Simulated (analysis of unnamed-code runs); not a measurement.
# Configuration-coordinate diagram: In_Na in NaF

In on a Na site (In_Na) in NaF (Fm3̄m), neutral, in a supercell of 64 atoms. The excited state was held by fixing the occupations (ΔSCF, PBE). Points are runs on the straight line between the two relaxed structures, lines harmonic fits. The two panels have one scale, with a break between them.

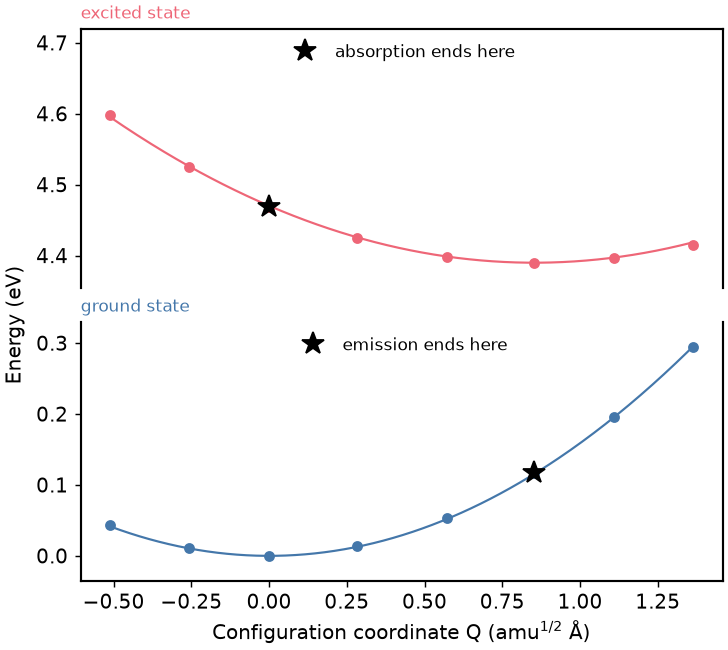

The two minima lie 0.85 amu¹ᐟ² Å apart, and the upper one is 4.39 eV higher. Absorption, straight up from the ground state's minimum, takes 4.47 eV and emission gives back 4.27 eV, so the Stokes shift is 0.20 eV. The zero-phonon line between the minima is at 4.39 eV. The curvatures amount to vibrations of 36 meV below and 30 meV above; with the relaxation energies of 0.12 and 0.08 eV this gives Huang–Rhys factors of 3.2 and 2.6. One effective coordinate stands for all vibrations here.

Values given without a source come from calculations.

Measured cost of this study's runs, whether or not they are used above, all on 4 threads of Arm Neoverse V2, shared host:

| run | level | formula | atoms | charge | k-mesh | cutoff | runs | wall time |
| --- | --- | --- | --- | --- | --- | --- | --- | --- |
| relaxation of atoms | PBE | Na31InF32 | 64 | 0 | 1×1×1 | 420 eV | 1 | 19 s |
| relaxation of atoms | PBE, spin-polarised | Na31InF32 | 64 | +1 | 1×1×1 | 420 eV | 1 | 38 s |
| write-host-input (post-processing) | PBE | NaF | 2 | 0 | – | – | 2 | 0.26 to 0.5 s each |
| SCF | PBE | NaF | 8 | 0 | 2×2×2 | 420 eV | 1 | 0.36 s |
| SCF, from a saved state | PBE | Na31InF32 | 64 | 0 | 1×1×1 | 420 eV | 2 | 4.1 to 7.6 s each |
| SCF and fields at the nuclei, from a saved state | PBE, spin-polarised | Na31InF32 | 64 | +1 | 1×1×1 | 420 eV | 1 | 17 s |
| SCF and bands | PBE | NaF | 8 | 0 | 2×2×2 | 420 eV | 1 | 1.5 s |
| place-levels (post-processing) | PBE | Na31InF32 | 64 | 0 | – | – | 1 | 0.19 s |
| SCF, from a saved state | PBE, spin-polarised | Na31InF32 | 64 | 0 | 1×1×1 | 420 eV | 20 | 1.9 to 44 s each |
| relaxation of atoms, from a saved state | PBE, spin-polarised | Na31InF32 | 64 | 0 | 1×1×1 | 420 eV | 1 | 45 s |

Each time is that of one step. Some steps read the files of earlier runs, which need not all be listed here.
